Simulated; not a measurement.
**SnO (zincblende type): Wannier inputs, tried as typed**

Aim: run 2 Wannier inputs for SnO (zincblende type) as typed, and read from each log whether it ends well.

Program: an electronic-structure code. Level of theory: plane waves, PAW; the settings change from run to run, as each input shows. These are calculated values, not measurements.

**1. The starting structure**

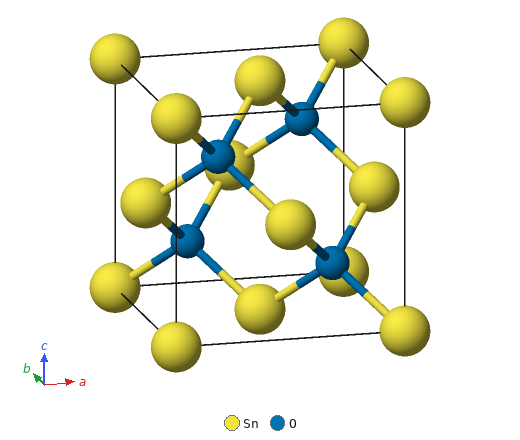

The starting structure, seen slightly off an axis (tin yellow, oxygen blue). Atoms on the faces are drawn again on the opposite ones. The cell drawn here is the conventional one.

As a file:

```cif
data_structure
_symmetry_space_group_name_H-M 'P 1'
_symmetry_Int_Tables_number 1
_cell_length_a 3.8300
_cell_length_b 3.8300
_cell_length_c 3.8300
_cell_angle_alpha 60.000
_cell_angle_beta 60.000
_cell_angle_gamma 60.000
_cell_volume 39.73
loop_
_atom_site_label
_atom_site_type_symbol
_atom_site_fract_x
_atom_site_fract_y
_atom_site_fract_z
_atom_site_occupancy
Sn1 Sn 0.00000 0.00000 0.00000 1
O1 O 0.25000 0.25000 0.25000 1
```

Cell and atoms come from an earlier r2SCAN relaxation. No run includes spin-orbit coupling, which matters for Sn.

**2. Run 1**

Contents of input.yaml:

```yaml
crystal:
  lattice:
    - [0.0, 2.7082147176, 2.7082147176]
    - [2.7082147176, 0.0, 2.7082147176]
    - [2.7082147176, 2.7082147176, 0.0]
  atoms:
    - { symbol: Sn, position: [0.0, 0.0, 0.0] }
    - { symbol: O, position: [0.25, 0.25, 0.25] }
kpoints:
  mp_grid: { grid: [6, 6, 6] }
  band_path:
    path:
      - [[0.0, 0.0, 0.0], [-0.5, -0.5, 2.295369654291e-33], [-0.375, -0.375, 0.25]]
      - [[-0.375, -7.037746508571e-17, 0.375], [0.0, 0.0, 0.0], [4.372343808266e-18, 4.372343808266e-18, 0.5], [-0.5, -0.25, 0.25], [-0.5, -0.5, 2.295369654291e-33]]
    npoints: 10
hamiltonian:
  xc: pbe
scf:
  occupations: { method: fermi_dirac, width: 0.02 }
  n_extra_bands: 6
output:
  forces: false
  stress: false
  eigenvalues: true
  wannier:
    kmesh: [5, 5, 5]
    projections: [{ species: O, l: s, shell: 2 }, { species: O, l: p, shell: 2 }]
    minimise: true
    write_hr: true
    conv_tol: 1.0e-08
    max_iter: 1000
  write_density: true
  write_potential: true
  elf: true
  volumetric_format: npy
```

Started as:

```bash
dft run input.yaml --threads 4 --pin off --max-ram 3686MiB --backend cpu --events-out ev --progress --plain --runs-dir out
```

Log, cut to the lines that bear on the results:

```text
Warning: RAYON_NUM_THREADS=4 ignored (pool sized by the plan → 4); use --threads N
scf.n_extra_bands = 6 over 10 filled bands (N_el = 20.0): the run solves 16 bands
[...]
Pseudopotentials: kind: paw
Pseudopotential: Sn, paw, valence charge 14, recommended cutoff 420 eV (normal), Sn.paw
Pseudopotential: O, paw, valence charge 6, recommended cutoff 420 eV (normal), O.paw
Functional definition: PBE
[...]
Crystal: 2 atoms, lattice volume = 39.726 Å³
Basis set: ecut = 420 eV, 749 PW (Γ)
Bands: 16, of which v1, the nominal top of the filled ones, is band 10 counted from 1 (9 counted from 0)
Symmetry: 24 space group operations
Space group: F-43m (ITA 216), of the structure as read, at distance tolerance 3.4e-5 Å
k-points: 16 of 216 (time reversal used)
[...]
SCF iter   1: F=—  HF=-6590.780359 eV  |F-HF|=—  |Δ(HF+E_count)|=         —  Δρ=5.96e-3  dr2=1.58e-2  ethr=1.77e-3  ⟨swp⟩=5.9  Hψ=1366  notcnv=0
[...]
SCF iter   6: F=-6590.776920 eV  HF=-6590.776920 eV  |F-HF|=2.84e-9  |Δ(HF+E_count)|=   1.16e-7  Δρ=6.16e-6  dr2=1.27e-8  ethr=5.00e-10  ⟨swp⟩=6.3  Hψ=998  notcnv=0
[...]
NSCF: frozen V_eff on 62 k-points
NSCF: frozen V_eff on 12 k-points
the Wannier pass solved 12 of the 125 points of its mesh, and has the states at the others by symmetry: states obtained by the crystal's operations at points that were solved too leave a residual of 3.00e-13 eV (read by the count's bands and the next), within 5.56e-6 eV
SCF converged after 6 iterations
Free energy (F): -6590.776920 eV
[...]
E sigma→0 (E₀):  -6590.776295 eV
Entropy (-TS):   -0.001251 eV (-0.625 meV/atom)
Fermi energy:    8.648706 eV
[...]
--- Band table (eV; the first three rows and the last of 16) ---
  k-point 0: bands = ["-13.1372", "-13.1372", "-13.1372", "-13.0911", "-13.0911", "-10.3339", "2.3198", "4.9602", "4.9602", "4.9602", "13.1020", "13.1020", "13.1020", "17.6774", "20.0720", "20.0720"]
[...]
Wannier search: line search 1 of at most 1000: gauge-dependent spread (as the search counts it) 2.6912381 Å², largest recent change 1.8e-1 Å² and fall left 2.1e-3 Å² against conv_tol 1.0e-8 Å², 0 stops escaped
```

It took 0.97 s on 4 threads of Arm Neoverse V2, shared host; peak memory 0.29 GiB.

wannier.win names the bands that the functions span: 6, 8-10 (counted from 1; 10 are filled by count, though the bands overlap).

The head of wannier.spreads.toml:

```toml
omega_i_ang2 = 9.189289104463015
omega_d_ang2 = 0.4442118218567574
omega_od_ang2 = 0.9489760365336356
omega_total_ang2 = 10.582476962853407
least_projectability = 0.2315530936901632
b_vectors_match_mmn = true
n_iter = 23
converged = true
rejected_fitted_steps = 1
```

The functions (centres in Å, on-site energies from the highest level of the last filled band):

| n | x | y | z | spread (Å²) | on-site (eV) | nearest atoms | distance (Å) |
| --- | --- | --- | --- | --- | --- | --- | --- |
| 1 | 0.988 | 1.720 | 1.720 | 2.646 | -7.270 | O2 | 0.63 |
| 2 | 1.720 | 1.720 | 0.988 | 2.646 | -7.270 | O2 | 0.63 |
| 3 | 0.988 | 0.988 | 0.988 | 2.646 | -7.270 | O2 | 0.63 |
| 4 | 1.720 | 0.988 | 1.720 | 2.646 | -7.270 | O2 | 0.63 |

Along the path each interpolated band stays within 0.01, 0.03, 0.05, 0.24 eV of the nearest computed level, from the lowest band up.

The least projectability is 0.23: some state is hardly reached by the trial orbitals.

**3. Run 2**

input.yaml: that of step 2 with these lines changed.

```diff
@@ -25,4 +25,7 @@
   wannier:
-    kmesh: [5, 5, 5]
-    projections: [{ species: O, l: s, shell: 2 }, { species: O, l: p, shell: 2 }]
+    kmesh: [6, 6, 6]
+    projections:
+      - { species: O, l: s, shell: 2 }
+      - { species: O, l: p, shell: 2 }
+      - { species: Sn, l: s, shell: 5 }
     minimise: true
@@ -31,5 +34 @@
     max_iter: 1000
-  write_density: true
-  write_potential: true
-  elf: true
-  volumetric_format: npy
```

Started as:

```bash
dft run input.yaml --threads 4 --pin off --max-ram 3686MiB --backend cpu --events-out ev --progress --plain --runs-dir out
```

Log, cut to the lines that bear on the results:

```text
Warning: RAYON_NUM_THREADS=4 ignored (pool sized by the plan → 4); use --threads N
scf.n_extra_bands = 6 over 10 filled bands (N_el = 20.0): the run solves 16 bands
[...]
[... 4 set-up lines as earlier in the session ...]
[...]
Crystal: 2 atoms, lattice volume = 39.726 Å³
Basis set: ecut = 420 eV, 749 PW (Γ)
Bands: 16, of which v1, the nominal top of the filled ones, is band 10 counted from 1 (9 counted from 0)
[... 2 set-up lines as earlier in the session ...]
k-points: 16 of 216 (time reversal used)
[...]
SCF iter   1: F=—  HF=-6590.780359 eV  |F-HF|=—  |Δ(HF+E_count)|=         —  Δρ=5.96e-3  dr2=1.58e-2  ethr=1.77e-3  ⟨swp⟩=5.9  Hψ=1366  notcnv=0
[...]
NSCF: frozen V_eff on 19 k-points
the Wannier pass solved 19 of the 216 points of its mesh, and has the states at the others by symmetry: states obtained by the crystal's operations at points that were solved too leave a residual of 2.02e-13 eV (read by the count's bands and the next), within 6.67e-6 eV
SCF converged after 6 iterations
Free energy (F): -6590.776920 eV
[...]
E sigma→0 (E₀):  -6590.776295 eV
Entropy (-TS):   -0.001251 eV (-0.625 meV/atom)
Fermi energy:    8.648706 eV
[...]
--- Band table (eV; the first three rows and the last of 16) ---
  k-point 0: bands = ["-13.1372", "-13.1372", "-13.1372", "-13.0911", "-13.0911", "-10.3339", "2.3198", "4.9602", "4.9602", "4.9602", "13.1020", "13.1020", "13.1020", "17.6774", "20.0720", "20.0720"]
[...]
Wannier search: line search 1 of at most 1000: gauge-dependent spread (as the search counts it) 1.5454782 Å², largest recent change 2.9e-1 Å² and fall left 1.0e-3 Å² against conv_tol 1.0e-8 Å², 0 stops escaped
```

It took 1.3 s on 4 threads of Arm Neoverse V2, shared host; peak memory 0.31 GiB.

wannier.win names the bands that the functions span: 6-7, combinations of 8-11 (counted from 1; 10 are filled by count, though the bands overlap). Combinations are drawn from entangled bands, so such a model needn't follow any one band.

The head of wannier.spreads.toml:

```toml
omega_i_ang2 = 6.038196710829986
omega_d_ang2 = 0.08291612452403271
omega_od_ang2 = 0.7886290306298535
omega_total_ang2 = 6.9097418659838725
least_projectability = 0.8320882367638159
b_vectors_match_mmn = true
n_iter = 23
converged = true
rejected_fitted_steps = 0
```

The functions (centres in Å, on-site energies from the highest level of the last filled band):

```csv
n,x,y,z,spread (Å²),on-site (eV),nearest atoms,distance (Å)
1,1.597,1.597,1.111,1.097,-8.061,O2,0.42
2,1.111,1.597,1.597,1.097,-8.061,O2,0.42
3,1.111,1.111,1.111,1.097,-8.061,O2,0.42
4,1.597,1.111,1.597,1.097,-8.061,O2,0.42
5,0.000,0.000,0.000,2.522,-4.446,Sn1,0.00
```

Along the path each interpolated band stays within 0.00, 0.00, 0.03, 0.01, 0.31 eV of the nearest computed level, from the lowest band up.

**4. How the runs ended**

| run | settings | ended | result | time |
| --- | --- | --- | --- | --- |
| 1 | PBE, 4 functions, 5×5×5 | converged | spread 10.58 Å² | 0.97 s |
| 2 | PBE, 5 functions, 6×6×6 | converged | spread 6.91 Å² | 1.3 s |

2 converged. Over the sound inputs the mean spread of a function spans 1.38 to 2.65 Å². These values shouldn't be quoted for the material: the settings weren't chosen for accuracy.
